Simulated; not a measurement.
# Where in k electrons pass: Ag(111) with the stacking steps - - - -

Electrons pass Ag(111) with the stacking steps - - - - along the stacking direction (PBE). Each point is one wave vector in the plane, which is kept on the way through; one spin is counted, at the Fermi level. The mesh has 18 × 18 points. The atoms stand where they were built, without relaxation.

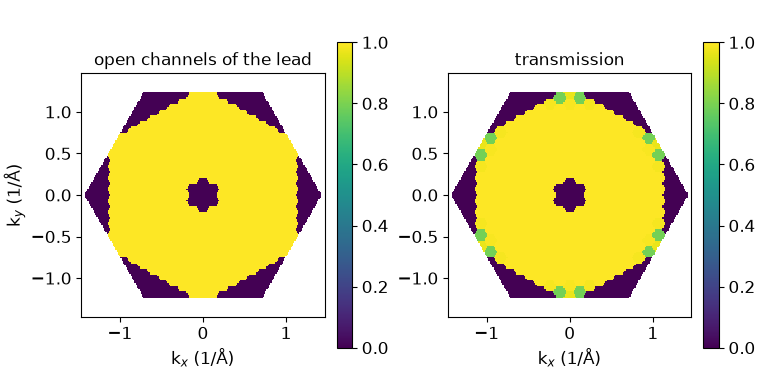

Averaged over the zone the lead offers 0.81 channels a cell and 0.80 passes, 99 %. Over 19 % of the zone the lead has no channel at this energy, so nothing can pass there.

Unless a measurement is named, the values are calculated.

The run (SCF and transmission, PBE, Ag, 17 atoms, k-mesh 10×10×1, cutoff 420 eV) took 57 s on 4 threads of Intel Xeon Platinum 8259CL at 2.50GHz (Skylake/Cascade Lake), shared host.
